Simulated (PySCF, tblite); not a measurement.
# C₇H₇F: changes of charge, part 2 of 3

tblite 0.8.0 and PySCF 2.14.0. Atoms count from 0. The steps go on from the part before.

## Step 10: Geometry optimisation at PBE0-D3(BJ)/def2-SVP

This step treats C₇H₇F+ (doublet), labelled `C[C]1C=CC=CC1=[F+]` (the label fixes atoms and charge, not where charge and spin sit).

Job settings and geometry (Å):

```
{"job": {"xc": "PBE0", "basis": "def2-SVP", "d3": "d3bj", "grid": 1, "kind": "geom"}, "charge": 1, "multiplicity": 2}
C     -2.173355    -0.250137    -0.139023
C     -0.722397    -0.137954    -0.055878
C      0.142348    -1.243175    -0.109723
C      1.503148    -1.073864    -0.022041
C      2.064855     0.220536     0.121075
C      1.251288     1.340375     0.178080
C     -0.115990     1.163991     0.089990
F     -0.923209     2.202988     0.138279
H     -2.649422     0.210975     0.738335
H     -2.509115    -1.277592    -0.249058
H     -2.562751     0.365860    -0.962419
H     -0.280030    -2.230661    -0.220910
H      2.160770    -1.929245    -0.061594
H      3.137603     0.330788     0.184434
H      1.657530     2.334909     0.285918
```

The log of the run:

```text
step   0  E = -369.80707194  max force = 0.018241
step   1  E = -369.80745209  max force = 0.010296
step   2  E = -369.80894709  max force = 0.003035
step   3  E = -369.80914492  max force = 0.002305
step   4  E = -369.80918830  max force = 0.002699
step   5  E = -369.80923833  max force = 0.001271
step   6  E = -369.80923752  max force = 0.000633
step   7  E = -369.80924752  max force = 0.000325
optimisation converged
```

Run time: 2.4 min. Hardware: 1 thread of Intel Xeon Platinum 8488C, shared host; peak memory 0.6 GiB.

The steps of the relaxation:

```
step  energy from step 0 (eV)  largest force component (eV/Å)
   0                   0.0000                          0.9380
   1                  -0.0103                          0.5294
   2                  -0.0510                          0.1561
   3                  -0.0564                          0.1185
   4                  -0.0576                          0.1388
   5                  -0.0590                          0.0654
   6                  -0.0589                          0.0326
   7                  -0.0592                          0.0167
```

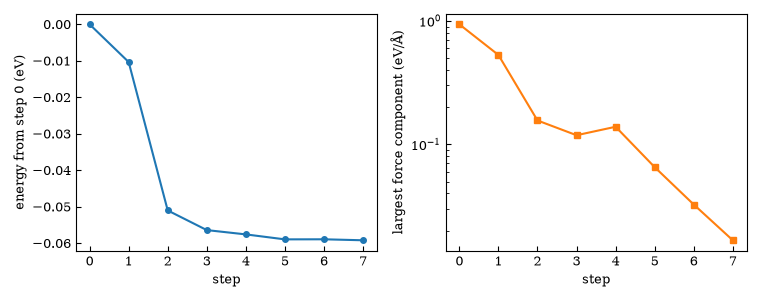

Energy and force, step by step.

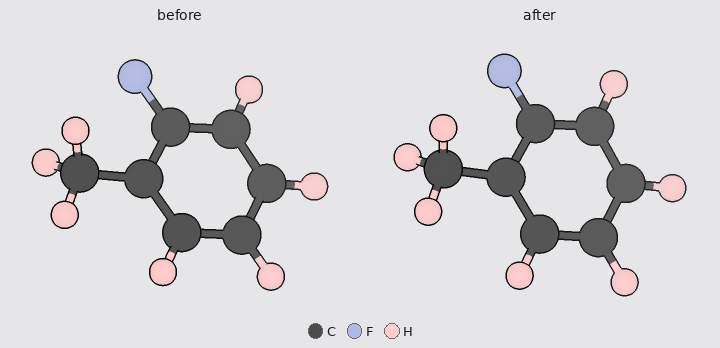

Before and after, at one scale.

Close pairs (by a distance rule), those that changed most:

```
  bond  before (Å)  after (Å)  change (Å)
 C6–F7       1.317      1.292      -0.025
 C3–C4       1.418      1.439      +0.020
 C5–C6       1.381      1.400      +0.019
 C0–C1       1.458      1.474      +0.016
 C2–C3       1.374      1.389      +0.015
C3–H12       1.080      1.093      +0.014
C4–H13       1.080      1.093      +0.013
 C1–C6       1.444      1.456      +0.012
```

The end geometry stands in the next job.

| at the end point | value |
| --- | --- |
| point group (found at 0.08 Å tolerance) | C1 |
| rotational constants (GHz, main isotopes) | 3.195, 2.222, 1.321 |
| ⟨S²⟩ | 0.768 |

## Step 11: Harmonic vibrations (C7H7F+ (doublet), C[C]1C=CC=CC1=[F+]): PBE0-D3(BJ)/def2-SVP

Job settings and geometry (Å):

```
{"job": {"xc": "PBE0", "basis": "def2-SVP", "d3": "d3bj", "grid": 2, "kind": "hessian"}, "charge": 1, "multiplicity": 2}
C     -2.199725    -0.272966     0.019617
C     -0.730253    -0.160468    -0.006821
C      0.132421    -1.223615    -0.275776
C      1.506935    -1.023496    -0.288558
C      2.077629     0.270943    -0.027036
C      1.269855     1.350139     0.242588
C     -0.113620     1.132853     0.250983
F     -0.909767     2.119645     0.498651
H     -2.609585     0.132082     0.961288
H     -2.530823    -1.309219    -0.113149
H     -2.642755     0.350185    -0.780264
H     -0.281914    -2.213919    -0.474808
H      2.177440    -1.860586    -0.500441
H      3.164159     0.387392    -0.044494
H      1.659637     2.349224     0.446950
```

The log of the run:

```text
coarse grid: 13032 points
cycle   1  E = -369.6909792607  dE =  1.496e+00  |g| = 3.794e-01  |ddm| = 3.162e+00
cycle   2  E = -369.6117877648  dE =  7.919e-02  |g| = 5.909e-01  |ddm| = 8.777e-01
cycle   3  E = -369.7537743512  dE = -1.420e-01  |g| = 6.707e-02  |ddm| = 5.308e-01
cycle   4  E = -369.7552075964  dE = -1.433e-03  |g| = 4.633e-02  |ddm| = 1.088e-01
cycle   5  E = -369.7564761011  dE = -1.269e-03  |g| = 1.177e-02  |ddm| = 5.519e-02
cycle   6  E = -369.7565551176  dE = -7.902e-05  |g| = 5.235e-03  |ddm| = 1.727e-02
cycle   7  E = -369.7565804291  dE = -2.531e-05  |g| = 1.668e-03  |ddm| = 9.894e-03
cycle   8  E = -369.7565853941  dE = -4.965e-06  |g| = 1.139e-03  |ddm| = 5.381e-03
final grid: 127664 points
cycle   9  E = -369.8092843995  dE = -2.970e-05  |g| = 4.626e-03  |ddm| = 2.794e-02
cycle  10  E = -369.8092835709  dE =  8.287e-07  |g| = 5.109e-03  |ddm| = 1.033e-02
cycle  11  E = -369.8092959362  dE = -1.237e-05  |g| = 9.907e-04  |ddm| = 5.568e-03
cycle  12  E = -369.8092963057  dE = -3.695e-07  |g| = 1.458e-04  |ddm| = 1.056e-03
cycle  13  E = -369.8092963721  dE = -6.643e-08  |g| = 1.369e-04  |ddm| = 4.977e-04
cycle  14  E = -369.8092964180  dE = -4.587e-08  |g| = 8.693e-05  |ddm| = 3.814e-04
cycle  15  E = -369.8092964669  dE = -4.892e-08  |g| = 5.932e-05  |ddm| = 6.069e-04
cycle  16  E = -369.8092964873  dE = -2.036e-08  |g| = 3.006e-05  |ddm| = 4.555e-04
cycle  17  E = -369.8092964926  dE = -5.301e-09  |g| = 1.065e-05  |ddm| = 3.040e-04
cycle  18  E = -369.8092964928  dE = -2.518e-10  |g| = 1.060e-05  |ddm| = 3.335e-05
cycle  19  E = -369.8092964931  dE = -2.507e-10  |g| = 2.675e-06  |ddm| = 6.581e-05
cycle  20  E = -369.8092964931  dE = -1.421e-11  |g| = 1.432e-06  |ddm| = 9.082e-06
converged SCF energy = -369.8092964931

mode    cm-1
  1      92.5
  2     140.8
  3     243.5
  4     290.5
  5     393.2
  6     415.8
  7     438.2
  8     499.1
  9     572.3
 10     686.5
 11     755.6
 12     787.4
 13     833.1
 14     860.9
 15     976.5
 16     980.7
 17    1011.5
 18    1020.2
 19    1022.5
 20    1121.4
 21    1180.4
 22    1189.6
 23    1293.3
 24    1339.3
 25    1365.3
 26    1404.0
 27    1419.2
 28    1437.0
 29    1496.3
 30    1523.4
 31    1539.4
 32    1629.6
 33    3032.9
 34    3106.4
 35    3206.5
 36    3230.6
 37    3238.7
 38    3244.2
 39    3251.2
ZPE 312.641  H(298)-E 333.989  G(298)-E 228.771 kJ/mol  S 352.90 J/(mol K)
```

Wall time 19 min (1 thread of Intel Xeon Platinum 8488C, shared host); peak memory 2.4 GiB.

Zero-point energy 312.64 kJ/mol (xTB gave 297.15).

## Step 12: Single point (C₇H₇F): wB97X-D3(BJ)/ma-def2-TZVP

Geometry: PBE0-D3(BJ)/def2-SVP, that of another charge or spin state.

The job, as its differences from that of step 11:

```diff
@@ -1,2 +1,2 @@
-{"job": {"xc": "PBE0", "basis": "def2-SVP", "d3": "d3bj", "grid": 2, "kind": "hessian"}, "charge": 1, "multiplicity": 2}
+{"job": {"kind": "sp", "xc": "wB97X", "basis": "ma-def2-TZVP", "d3": "d3bj", "grid": 2}, "charge": 0, "multiplicity": 1}
 C     -2.199725    -0.272966     0.019617
```

The log of the run:

```text
coarse grid: 13032 points
cycle   1  E = -371.0397396058  dE =  1.665e+00  |g| = 5.103e-01  |ddm| = 4.605e+00
cycle   2  E = -371.0581839809  dE = -1.844e-02  |g| = 4.873e-01  |ddm| = 8.669e-01
cycle   3  E = -371.0941795365  dE = -3.600e-02  |g| = 5.336e-02  |ddm| = 3.161e-01
cycle   4  E = -371.0948026225  dE = -6.231e-04  |g| = 2.108e-02  |ddm| = 1.273e-01
cycle   5  E = -371.0949016951  dE = -9.907e-05  |g| = 5.929e-03  |ddm| = 3.566e-02
cycle   6  E = -371.0949098476  dE = -8.152e-06  |g| = 1.148e-03  |ddm| = 8.861e-03
final grid: 127664 points
cycle   7  E = -371.0750411344  dE = -6.269e-05  |g| = 5.335e-03  |ddm| = 1.159e-01
cycle   8  E = -371.0750420403  dE = -9.059e-07  |g| = 5.016e-03  |ddm| = 1.195e-02
cycle   9  E = -371.0750453061  dE = -3.266e-06  |g| = 4.880e-04  |ddm| = 2.827e-03
cycle  10  E = -371.0750453536  dE = -4.755e-08  |g| = 1.965e-04  |ddm| = 1.259e-03
cycle  11  E = -371.0750453657  dE = -1.211e-08  |g| = 3.797e-05  |ddm| = 2.881e-04
cycle  12  E = -371.0750453672  dE = -1.490e-09  |g| = 2.262e-05  |ddm| = 1.200e-04
converged SCF energy = -371.0750453672
```

It took 36 s on 1 thread of Intel Xeon Platinum 8488C, shared host; peak memory 1.4 GiB.

## Step 13: Single point (C7H7F+ (doublet), C[C]1C=CC=CC1=[F+]): wB97X-D3(BJ)/ma-def2-TZVP

Geometry: PBE0-D3(BJ)/def2-SVP.

The job, as its differences from that of step 12:

```diff
@@ -1,2 +1,2 @@
-{"job": {"kind": "sp", "xc": "wB97X", "basis": "ma-def2-TZVP", "d3": "d3bj", "grid": 2}, "charge": 0, "multiplicity": 1}
+{"job": {"kind": "sp", "xc": "wB97X", "basis": "ma-def2-TZVP", "d3": "d3bj", "grid": 2}, "charge": 1, "multiplicity": 2}
 C     -2.199725    -0.272966     0.019617
```

The log of the run:

```text
final grid: 127664 points
cycle   1  E = -370.7471586851  dE = -2.221e-02  |g| = 1.681e-01  |ddm| = 4.910e-01
cycle   2  E = -370.7533122101  dE = -6.154e-03  |g| = 1.306e-01  |ddm| = 2.860e-01
cycle   3  E = -370.7609903954  dE = -7.678e-03  |g| = 2.173e-02  |ddm| = 1.121e-01
cycle   4  E = -370.7612046848  dE = -2.143e-04  |g| = 7.216e-03  |ddm| = 1.644e-02
cycle   5  E = -370.7613096426  dE = -1.050e-04  |g| = 3.594e-03  |ddm| = 1.698e-02
cycle   6  E = -370.7613322788  dE = -2.264e-05  |g| = 1.204e-03  |ddm| = 7.098e-03
cycle   7  E = -370.7613351203  dE = -2.841e-06  |g| = 4.043e-04  |ddm| = 3.367e-03
cycle   8  E = -370.7613354544  dE = -3.341e-07  |g| = 2.228e-04  |ddm| = 1.358e-03
cycle   9  E = -370.7613355815  dE = -1.272e-07  |g| = 1.439e-04  |ddm| = 4.744e-04
cycle  10  E = -370.7613356531  dE = -7.152e-08  |g| = 9.177e-05  |ddm| = 3.321e-04
cycle  11  E = -370.7613356968  dE = -4.369e-08  |g| = 5.054e-05  |ddm| = 3.548e-04
cycle  12  E = -370.7613357050  dE = -8.238e-09  |g| = 2.005e-05  |ddm| = 1.629e-04
converged SCF energy = -370.7613357050
```

Run time: 72 s. Hardware: 1 thread of Intel Xeon Platinum 8488C, shared host; peak memory 1.6 GiB.

## Step 14: Single point (C₇H₇F): wB97X-D3(BJ)/ma-def2-TZVP in N,N-dimethylformamide

Geometry: PBE0-D3(BJ)/def2-SVP.

Job settings and geometry (Å):

```
{"job": {"kind": "sp", "xc": "wB97X", "basis": "ma-def2-TZVP", "d3": "d3bj", "grid": 2, "solvent": "N,N-dimethylformamide"}, "charge": 0, "multiplicity": 1}
C     -2.202853    -0.228736    -0.136240
C     -0.712630    -0.109183    -0.049358
C      0.144391    -1.212339    -0.103928
C      1.528864    -1.066791    -0.019501
C      2.086480     0.201940     0.122263
C      1.257958     1.321669     0.179749
C     -0.115503     1.146247     0.093341
F     -0.909107     2.220997     0.149027
H     -2.689029     0.176846     0.764848
H     -2.506429    -1.278268    -0.248743
H     -2.599338     0.338926    -0.992583
H     -0.291934    -2.208747    -0.215418
H      2.172338    -1.948015    -0.064732
H      3.169650     0.325799     0.189589
H      1.657242     2.331470     0.290974
```

The log of the run:

```text
final grid: 127664 points
cycle   1  E = -371.0891919936  dE = -4.758e-04  |g| = 1.331e-02  |ddm| = 3.078e-01
cycle   2  E = -371.0892440783  dE = -5.208e-05  |g| = 7.412e-03  |ddm| = 8.243e-02
cycle   3  E = -371.0892578764  dE = -1.380e-05  |g| = 1.715e-03  |ddm| = 1.418e-02
cycle   4  E = -371.0892596609  dE = -1.785e-06  |g| = 6.892e-04  |ddm| = 1.405e-02
cycle   5  E = -371.0892597897  dE = -1.288e-07  |g| = 1.885e-04  |ddm| = 1.398e-03
cycle   6  E = -371.0892598025  dE = -1.279e-08  |g| = 7.153e-05  |ddm| = 7.330e-04
cycle   7  E = -371.0892598052  dE = -2.761e-09  |g| = 2.691e-05  |ddm| = 3.381e-04
converged SCF energy = -371.0892598052
```

It took 31 s on 1 thread of Intel Xeon Platinum 8488C, shared host; peak memory 1.6 GiB.

## Step 15: Single point (C₇H₇F+ (doublet), C[C]1C=CC=CC1=[F+]): wB97X-D3(BJ)/ma-def2-TZVP in N,N-dimethylformamide

Geometry: PBE0-D3(BJ)/def2-SVP.

Job settings and geometry (Å):

```
{"job": {"kind": "sp", "xc": "wB97X", "basis": "ma-def2-TZVP", "d3": "d3bj", "grid": 2, "solvent": "N,N-dimethylformamide"}, "charge": 1, "multiplicity": 2}
C     -2.199725    -0.272966     0.019617
C     -0.730253    -0.160468    -0.006821
C      0.132421    -1.223615    -0.275776
C      1.506935    -1.023496    -0.288558
C      2.077629     0.270943    -0.027036
C      1.269855     1.350139     0.242588
C     -0.113620     1.132853     0.250983
F     -0.909767     2.119645     0.498651
H     -2.609585     0.132082     0.961288
H     -2.530823    -1.309219    -0.113149
H     -2.642755     0.350185    -0.780264
H     -0.281914    -2.213919    -0.474808
H      2.177440    -1.860586    -0.500441
H      3.164159     0.387392    -0.044494
H      1.659637     2.349224     0.446950
```

The log of the run:

```text
final grid: 127664 points
cycle   1  E = -370.8446054887  dE = -3.906e-04  |g| = 1.104e-02  |ddm| = 2.830e-01
cycle   2  E = -370.8446293396  dE = -2.385e-05  |g| = 1.103e-02  |ddm| = 6.613e-02
cycle   3  E = -370.8446673938  dE = -3.805e-05  |g| = 1.488e-03  |ddm| = 9.679e-03
cycle   4  E = -370.8446698883  dE = -2.494e-06  |g| = 6.573e-04  |ddm| = 1.115e-02
cycle   5  E = -370.8446705979  dE = -7.096e-07  |g| = 3.030e-04  |ddm| = 3.412e-03
cycle   6  E = -370.8446708669  dE = -2.690e-07  |g| = 1.839e-04  |ddm| = 6.786e-04
cycle   7  E = -370.8446710474  dE = -1.805e-07  |g| = 1.023e-04  |ddm| = 7.701e-04
cycle   8  E = -370.8446711105  dE = -6.307e-08  |g| = 6.377e-05  |ddm| = 3.831e-04
cycle   9  E = -370.8446711376  dE = -2.708e-08  |g| = 3.436e-05  |ddm| = 2.835e-04
cycle  10  E = -370.8446711454  dE = -7.795e-09  |g| = 2.496e-05  |ddm| = 1.403e-04
converged SCF energy = -370.8446711454
```

Wall time 58 s (1 thread of Intel Xeon Platinum 8488C, shared host); peak memory 1.6 GiB.

## Step 16: Changes of charge: wB97X-D3(BJ)/ma-def2-TZVP

This step combines the energies above: geometries from PBE0-D3(BJ)/def2-SVP, zero-point and thermal terms from PBE0-D3(BJ)/def2-SVP.

Job settings and geometry (Å):

```
{"job": {"kind": "rx", "dirs": [1], "geom": {"xc": "PBE0", "basis": "def2-SVP", "d3": "d3bj", "grid": 1}, "hess": 1, "level": {"xc": "wB97X", "basis": "ma-def2-TZVP", "d3": "d3bj", "solvents": ["N,N-dimethylformamide"]}}, "charge": 0, "multiplicity": 1}
C     -2.202853    -0.228736    -0.136240
C     -0.712630    -0.109183    -0.049358
C      0.144391    -1.212339    -0.103928
C      1.528864    -1.066791    -0.019501
C      2.086480     0.201940     0.122263
C      1.257958     1.321669     0.179749
C     -0.115503     1.146247     0.093341
F     -0.909107     2.220997     0.149027
H     -2.689029     0.176846     0.764848
H     -2.506429    -1.278268    -0.248743
H     -2.599338     0.338926    -0.992583
H     -0.291934    -2.208747    -0.215418
H      2.172338    -1.948015    -0.064732
H      3.169650     0.325799     0.189589
H      1.657242     2.331470     0.290974
```

Output (the driver's rows laid out field by field):

```text
ionisation and electron attachment, wB97X-D3(BJ)/ma-def2-TZVP // PBE0-D3(BJ)/def2-SVP

row 1
  change                  oxidation
  charge                  1
  multiplicity            2
  vertical_ev             8.9609
  vertical_s2             0.773
  formula                 C7H7F
  smiles                  C[C]1C=CC=CC1=[F+]
  kept                    yes
  pieces                  1
  point_group             C1
  adiabatic_electronic_ev 8.7895
  adiabatic_ev            8.7437
  free_energy_ev          8.7173
  s2                      0.773
  bonds_moved             1 6 1.398 1.456; 3 4 1.393 1.439; 6 7 1.337 1.292; 0 1 1.498 1.474
  spin_on                 3 C 0.319; 6 C 0.317; 1 C 0.274; 4 C 0.175
  charge_moved            3 C 0.148; 6 C 0.145; 1 C 0.139; 7 F 0.119
  vertical_back_ev        8.5365
  relaxation_parent_ev    0.253
  relaxation_ion_ev       0.1714
  reorganisation_ev       0.4244
  solution                solvent N,N-dimethylformamide, absolute_potential_v 6.5834, solvation_parent_kj -12.91, solvation_ion_kj -218.8
```

It took 41 min on 1 thread of Intel Xeon Platinum 8488C, shared host; peak memory 1.6 GiB.

Energy taken up on oxidation, or given off on reduction (eV; adiabatic with zero-point energy):

```
                    change             product  vertical  adiabatic  free energy  reorganisation  ⟨S²⟩
oxidation (multiplicity 2)  C[C]1C=CC=CC1=[F+]      8.96       8.74         8.72            0.42  0.77
```

A SMILES label fixes atoms and charge, not where charge and spin end up.

On oxidation to multiplicity 2 charge changes most on C3 (+0.15 e), C6 (+0.14 e), C1 (+0.14 e); the spin sits on C3 (0.32), C6 (0.32), C1 (0.27); the bond C1–C6 goes from 1.398 to 1.456 Å; the absolute potential is 6.58 V in N,N-dimethylformamide.

## Step 17: Single point (C₇H₇F): B3LYP-D3(BJ)/ma-def2-TZVP

Geometry: PBE0-D3(BJ)/def2-SVP.

The job, as its differences from that of step 16:

```diff
@@ -1,2 +1,2 @@
-{"job": {"kind": "rx", "dirs": [1], "geom": {"xc": "PBE0", "basis": "def2-SVP", "d3": "d3bj", "grid": 1}, "hess": 1, "level": {"xc": "wB97X", "basis": "ma-def2-TZVP", "d3": "d3bj", "solvents": ["N,N-dimethylformamide"]}}, "charge": 0, "multiplicity": 1}
+{"job": {"kind": "sp", "xc": "B3LYP", "basis": "ma-def2-TZVP", "d3": "d3bj", "grid": 2}, "charge": 0, "multiplicity": 1}
 C     -2.202853    -0.228736    -0.136240
```

The log of the run:

```text
coarse grid: 13032 points
cycle   1  E = -370.9115371409  dE =  1.174e+00  |g| = 5.891e-01  |ddm| = 5.366e+00
cycle   2  E = -370.8607211802  dE =  5.082e-02  |g| = 7.930e-01  |ddm| = 1.316e+00
cycle   3  E = -370.9805202106  dE = -1.198e-01  |g| = 1.142e-01  |ddm| = 6.721e-01
cycle   4  E = -370.9830719151  dE = -2.552e-03  |g| = 5.599e-02  |ddm| = 1.724e-01
cycle   5  E = -370.9838946457  dE = -8.227e-04  |g| = 1.436e-02  |ddm| = 7.106e-02
cycle   6  E = -370.9839365278  dE = -4.188e-05  |g| = 4.599e-03  |ddm| = 1.522e-02
cycle   7  E = -370.9839411594  dE = -4.632e-06  |g| = 8.497e-04  |ddm| = 5.170e-03
final grid: 127664 points
cycle   8  E = -370.9764878915  dE = -7.563e-05  |g| = 7.238e-03  |ddm| = 2.469e-01
cycle   9  E = -370.9764776052  dE =  1.029e-05  |g| = 1.029e-02  |ddm| = 1.724e-02
cycle  10  E = -370.9764988351  dE = -2.123e-05  |g| = 1.360e-03  |ddm| = 9.520e-03
cycle  11  E = -370.9764991341  dE = -2.989e-07  |g| = 3.286e-04  |ddm| = 1.603e-03
cycle  12  E = -370.9764991550  dE = -2.092e-08  |g| = 1.413e-04  |ddm| = 5.592e-04
cycle  13  E = -370.9764991598  dE = -4.865e-09  |g| = 4.942e-05  |ddm| = 1.655e-04
converged SCF energy = -370.9764991598
```

Run time: 29 s. Hardware: 1 thread of Intel Xeon Platinum 8488C, shared host; peak memory 1.1 GiB.

## Step 18: Single point (C₇H₇F+ (doublet)): B3LYP-D3(BJ)/ma-def2-TZVP

Geometry: PBE0-D3(BJ)/def2-SVP, that of another charge or spin state.

The job, as its differences from that of step 17:

```diff
@@ -1,2 +1,2 @@
-{"job": {"kind": "sp", "xc": "B3LYP", "basis": "ma-def2-TZVP", "d3": "d3bj", "grid": 2}, "charge": 0, "multiplicity": 1}
+{"job": {"kind": "sp", "xc": "B3LYP", "basis": "ma-def2-TZVP", "d3": "d3bj", "grid": 2}, "charge": 1, "multiplicity": 2}
 C     -2.202853    -0.228736    -0.136240
```

The log of the run:

```text
final grid: 127664 points
cycle   1  E = -370.6512164007  dE =  4.984e-10  |g| = 4.677e-05  |ddm| = 6.838e-05
converged SCF energy = -370.6512164007
```

Wall time 3.4 min (1 thread of Intel Xeon Platinum 8488C, shared host); peak memory 1.4 GiB.

## Step 19: Single point (C7H7F): B3LYP-D3(BJ)/ma-def2-TZVP

Geometry: PBE0-D3(BJ)/def2-SVP, that of another charge or spin state.

Job settings and geometry (Å):

```
{"job": {"kind": "sp", "xc": "B3LYP", "basis": "ma-def2-TZVP", "d3": "d3bj", "grid": 2}, "charge": 0, "multiplicity": 1}
C     -2.199725    -0.272966     0.019617
C     -0.730253    -0.160468    -0.006821
C      0.132421    -1.223615    -0.275776
C      1.506935    -1.023496    -0.288558
C      2.077629     0.270943    -0.027036
C      1.269855     1.350139     0.242588
C     -0.113620     1.132853     0.250983
F     -0.909767     2.119645     0.498651
H     -2.609585     0.132082     0.961288
H     -2.530823    -1.309219    -0.113149
H     -2.642755     0.350185    -0.780264
H     -0.281914    -2.213919    -0.474808
H      2.177440    -1.860586    -0.500441
H      3.164159     0.387392    -0.044494
H      1.659637     2.349224     0.446950
```

The log of the run:

```text
coarse grid: 13032 points
cycle   1  E = -370.9021829822  dE =  1.171e+00  |g| = 5.922e-01  |ddm| = 4.675e+00
cycle   2  E = -370.8460965358  dE =  5.609e-02  |g| = 7.959e-01  |ddm| = 1.249e+00
cycle   3  E = -370.9720844421  dE = -1.260e-01  |g| = 1.233e-01  |ddm| = 6.742e-01
cycle   4  E = -370.9754651803  dE = -3.381e-03  |g| = 5.735e-02  |ddm| = 1.812e-01
cycle   5  E = -370.9763238098  dE = -8.586e-04  |g| = 1.496e-02  |ddm| = 6.616e-02
cycle   6  E = -370.9763683472  dE = -4.454e-05  |g| = 4.015e-03  |ddm| = 1.504e-02
cycle   7  E = -370.9763718561  dE = -3.509e-06  |g| = 5.148e-04  |ddm| = 4.718e-03
final grid: 127664 points
cycle   8  E = -370.9676668132  dE = -6.725e-05  |g| = 6.084e-03  |ddm| = 2.166e-01
cycle   9  E = -370.9676620360  dE =  4.777e-06  |g| = 7.562e-03  |ddm| = 1.552e-02
cycle  10  E = -370.9676753803  dE = -1.334e-05  |g| = 1.285e-03  |ddm| = 8.159e-03
cycle  11  E = -370.9676756443  dE = -2.640e-07  |g| = 3.320e-04  |ddm| = 1.349e-03
cycle  12  E = -370.9676756640  dE = -1.975e-08  |g| = 1.322e-04  |ddm| = 4.641e-04
cycle  13  E = -370.9676756683  dE = -4.245e-09  |g| = 4.707e-05  |ddm| = 1.544e-04
converged SCF energy = -370.9676756683
```

Wall time 27 s (1 thread of Intel Xeon Platinum 8488C, shared host); peak memory 1.1 GiB.

## Step 20: Single point (C7H7F+ (doublet), C[C]1C=CC=CC1=[F+]): B3LYP-D3(BJ)/ma-def2-TZVP

Geometry: PBE0-D3(BJ)/def2-SVP.

The job, as its differences from that of step 19:

```diff
@@ -1,2 +1,2 @@
-{"job": {"kind": "sp", "xc": "B3LYP", "basis": "ma-def2-TZVP", "d3": "d3bj", "grid": 2}, "charge": 0, "multiplicity": 1}
+{"job": {"kind": "sp", "xc": "B3LYP", "basis": "ma-def2-TZVP", "d3": "d3bj", "grid": 2}, "charge": 1, "multiplicity": 2}
 C     -2.199725    -0.272966     0.019617
```

The log of the run:

```text
final grid: 127664 points
cycle   1  E = -370.6126705985  dE =  8.648e-03  |g| = 2.904e-01  |ddm| = 6.962e-01
cycle   2  E = -370.5825271306  dE =  3.014e-02  |g| = 3.821e-01  |ddm| = 7.365e-01
cycle   3  E = -370.6552927094  dE = -7.277e-02  |g| = 5.749e-02  |ddm| = 4.017e-01
cycle   4  E = -370.6565458098  dE = -1.253e-03  |g| = 1.327e-02  |ddm| = 4.737e-02
cycle   5  E = -370.6566124572  dE = -6.665e-05  |g| = 8.887e-03  |ddm| = 1.756e-02
cycle   6  E = -370.6566569193  dE = -4.446e-05  |g| = 2.641e-03  |ddm| = 9.154e-03
cycle   7  E = -370.6566612841  dE = -4.365e-06  |g| = 1.309e-03  |ddm| = 3.307e-03
cycle   8  E = -370.6566626003  dE = -1.316e-06  |g| = 4.512e-04  |ddm| = 1.830e-03
cycle   9  E = -370.6566627618  dE = -1.615e-07  |g| = 1.561e-04  |ddm| = 7.464e-04
cycle  10  E = -370.6566627799  dE = -1.806e-08  |g| = 7.768e-05  |ddm| = 2.428e-04
cycle  11  E = -370.6566627869  dE = -7.055e-09  |g| = 3.277e-05  |ddm| = 1.351e-04
converged SCF energy = -370.6566627869
```

Run time: 51 s. Hardware: 1 thread of Intel Xeon Platinum 8488C, shared host; peak memory 1.4 GiB.

(Continued in part 3 of 3.)
